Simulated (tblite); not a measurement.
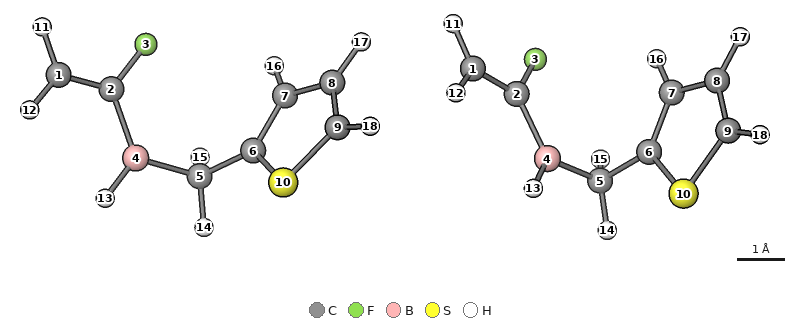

Two geometries of C7H8BFS, drawn at one scale. One is the start of a relaxation, the other its converged end. A ball-and-stick model, seen at a tilt.

These are results of GFN2-xTB geometry optimisation, gas phase in tblite, not measurements. 

### Which of the two is the end point?

The right one is the relaxed one. H13 moves most after the best rigid fit: 0.83 Å. Largest moves by element: H 0.83 Å, F 0.73 Å, C 0.37 Å, S 0.32 Å, B 0.27 Å. Among the contacts that change: B4–C6 2.535 → 2.196 Å, C6–S10 1.689 → 1.740 Å, C9–S10 1.686 → 1.718 Å, C8–C9 1.391 → 1.358 Å. Bond angles that change, for instance: B4–C5–C6 110.9° → 91.3°, B4–C5–H15 108.7° → 116.4°, B4–C5–H14 109.9° → 117.0°. Among other motions, torsion angles change about B4–C5 by about 25°. The energy falls by 29.3 kJ/mol in 116 geometry steps.

Run time: the GFN2-xTB geometry optimisation behind this (18 atoms in its input) took 0.95 s of wall time on one thread of Arm Neoverse V1, with a peak memory of 0.24 GiB. The host was shared with other jobs, which can slow a run.
